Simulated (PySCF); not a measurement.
# triplet SiNH2Cl: levels of theory compared

We compute a comparison of 6 runs (UHF/3-21G, U-wB97M-V/def2-TZVP, U-wB97X/def2-TZVP, UBHLYP/def2-TZVP, UCAM-B3LYP/def2-TZVP, USCS-MP2/def2-TZVP) of triplet SiNH2Cl. Input form: a Python script.

The results are computed with PySCF 2.14.0.

1 further run of the same task is left out (set aside as unsound or not needed).

## (1) Starting point

The species is SiNH2Cl (5 atoms), meant as a triplet with charge 0. As SMILES of the parent species, `N[Si]Cl`. The coordinates come from a PBE0-D4/def2-TZVP relaxation. This is one conformer, not always the lowest. That shape belongs to the parent species and isn't relaxed for this state.

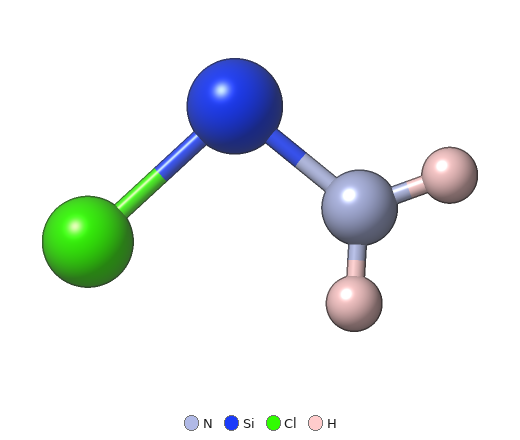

Viewed from a chosen angle; nitrogen light blue, silicon blue, chlorine green, hydrogen pink.

## (2) The energy at UHF/3-21G (run 1)

Input file input.xyz:

```xyz
5

N     -0.148200     0.583400    -0.233900
Si    -0.116200    -0.341800     1.192600
Cl     0.649000    -2.124500     0.377300
H     -0.473300     1.538600    -0.227400
H      0.138600     0.270600    -1.150000
```

Input file job.py:

```python
from pyscf import gto

mol = gto.M(
    atom='input.xyz',
    max_memory=1860,
    verbose=3,
    spin=2,
    basis='3-21g',
    charge=0,
)

myscf = mol.UHF()
myscf.conv_tol = 1e-10
myscf.kernel()
if not myscf.converged:
    myscf = myscf.newton().run(myscf.mo_coeff, myscf.mo_occ)

e_final = myscf.e_tot
print('Final energy', e_final)
```

Command:

```bash
OMP_NUM_THREADS=1 python job.py
```

What it wrote:

```text
WARN: HOMO 0.00297157868107334 >= LUMO -0.247779789904353

converged SCF energy = -799.974899121737  <S^2> = 2.0043969  2S+1 = 3.0029298
Final energy -799.9748991217368
```

It took 0.91 s on 1 thread of Arm Neoverse V1, shared host; peak memory 0.12 GiB.

## (3) The energy at U-wB97M-V/def2-TZVP (run 2)

Input file mol.xyz:

```xyz
5
ClH2NSi
N     -0.148200     0.583400    -0.233900
Si    -0.116200    -0.341800     1.192600
Cl     0.649000    -2.124500     0.377300
H     -0.473300     1.538600    -0.227400
H      0.138600     0.270600    -1.150000
```

Input file input.py:

```python
from pyscf import gto, dft

molecule = gto.Mole()
molecule.atom = 'mol.xyz'
molecule.max_memory = 1860
molecule.basis = 'def2-tzvp'
molecule.verbose = 4
molecule.spin = 2
molecule.build()

mf = dft.UKS(molecule)
mf.xc = 'wb97m-v'
mf.conv_tol = 1e-10
mf.grids.level = 5
mf.nlcgrids.level = 1
mf.kernel()
if not mf.converged:
    mf = mf.newton().run(mf.mo_coeff, mf.mo_occ)

energy = mf.e_tot
print('Final energy', energy)
```

Command:

```bash
OMP_NUM_THREADS=1 python input.py
```

What it wrote:

```text
PySCF version 2.14.0

[... 64 lines left out ...]
WARN: HOMO -0.0452386485024512 >= LUMO -0.259863550747212
[... 54 lines left out ...]
converged SCF energy = -805.57122692828  <S^2> = 2.0020211  2S+1 = 3.0013471
Final energy -805.5712269282801
```

It took 2.3 min on 1 thread of Arm Neoverse V1, shared host; peak memory 0.71 GiB.

Run 3 isn't shown in full; the table further down has it.

## (4) The energy at UBHLYP/def2-TZVP (run 4)

Input file run.py:

```python
from pyscf import gto, dft

system = gto.M(
    atom='''
N   -0.148200   0.583400  -0.233900
Si  -0.116200  -0.341800   1.192600
Cl   0.649000  -2.124500   0.377300
H   -0.473300   1.538600  -0.227400
H    0.138600   0.270600  -1.150000
''',
    basis='def2-tzvp',
    spin=2,
    max_memory=1860,
    verbose=4,
    charge=0,
)

ks = dft.UKS(system, xc='bhandhlyp')
ks.conv_tol = 1e-10
ks.grids.level = 5
ks.kernel()
if not ks.converged:
    ks = ks.newton().run(ks.mo_coeff, ks.mo_occ)

e_tot = ks.e_tot
print(f'total energy: {e_tot:.8f} hartree')
```

Command:

```bash
OMP_NUM_THREADS=1 python run.py
```

What it wrote:

```text
PySCF version 2.14.0

[... 54 lines left out ...]
WARN: HOMO -0.0639297440124622 >= LUMO -0.261131396692768
[... 54 lines left out ...]
converged SCF energy = -805.608837037555  <S^2> = 2.0048671  2S+1 = 3.003243
total energy: -805.60883704 hartree
```

It took 41 s on 1 thread of Arm Neoverse V1, shared host; peak memory 0.64 GiB.

Run 5 isn't shown in full; the table further down has it.

## (5) A single-point energy at USCS-MP2/def2-TZVP (run 6)

Input file run.py:

```python
from pyscf import gto, mp

mol = gto.M(
    atom='''
N     -0.148200     0.583400    -0.233900
Si    -0.116200    -0.341800     1.192600
Cl     0.649000    -2.124500     0.377300
H     -0.473300     1.538600    -0.227400
H      0.138600     0.270600    -1.150000
''',
    spin=2,
    charge=0,
    max_memory=1860,
    basis='def2-tzvp',
    verbose=3,
)

mf = mol.UHF()
mf.conv_tol = 1e-10
mf.kernel()
if not mf.converged:
    mf = mf.newton().run(mf.mo_coeff, mf.mo_occ)

pt = mp.MP2(mf, frozen=11).run()
etot = mf.e_tot + 1.2 * pt.e_corr_os + pt.e_corr_ss / 3
print('Final energy', etot)
```

Command:

```bash
OMP_NUM_THREADS=1 python run.py
```

What it wrote:

```text
WARN: HOMO -0.00369205036055575 >= LUMO -0.2450387204658

converged SCF energy = -804.069037865356  <S^2> = 2.0064434  2S+1 = 3.0042925
E(UMP2) = -804.533457969576  E_corr = -0.46442010422032
E(SCS-UMP2) = -804.523121634035  E_corr = -0.454083768679252
Final energy -804.5231216340351
```

Run time: 7.8 s. Hardware: 1 thread of Arm Neoverse V1, shared host; peak memory 0.36 GiB.

## (6) The series

```tsv
run	level	integration grid	nlc grid	energy (Eh)	dipole moment (D) of the reference	HOMO energy (eV)	LUMO energy (eV)	wall time
1	UHF/3-21G	–	–	-799.974899	3.88	-6.99	-0.84	0.91 s
2	U-wB97M-V/def2-TZVP	5	1	-805.571227	2.39	-5.90	-2.72	2.3 min
3	U-wB97X/def2-TZVP	5	–	-805.612446	2.45	-6.37	-3.23	57 s
4	UBHLYP/def2-TZVP	5	–	-805.608837	2.45	-5.16	-3.66	41 s
5	UCAM-B3LYP/def2-TZVP	5	–	-805.635042	2.41	-5.42	-3.56	58 s
6	USCS-MP2/def2-TZVP	–	–	-804.523122	2.58	-7.18	-0.20	7.8 s
```

## (7) Outcome

| quantity | value |
| --- | --- |
| run 6: total energy | -804.52312 Eh |
| run 6: dipole moment (Hartree–Fock density) | 2.58 D |
| run 6: HOMO energy (Hartree–Fock orbitals) (highest over α and β) | -7.18 eV |
| run 6: LUMO energy (Hartree–Fock orbitals) (lowest over α and β) | -0.20 eV |
| run 6: correlation energy (11 core orbitals frozen) | -454.1 mEh |
| run 6: ⟨S²⟩ of the reference determinant | 2.006 |

**Reading.** Over runs 1, 2, 3, 4, 5 the dipole moment (its size) runs from 2.39 D (U-wB97M-V/def2-TZVP) to 3.88 D (UHF/3-21G). The two ends differ in method and basis. Totals of different functionals can't be ranked against each other. All runs together took 5.1 min, the longest 2.3 min.
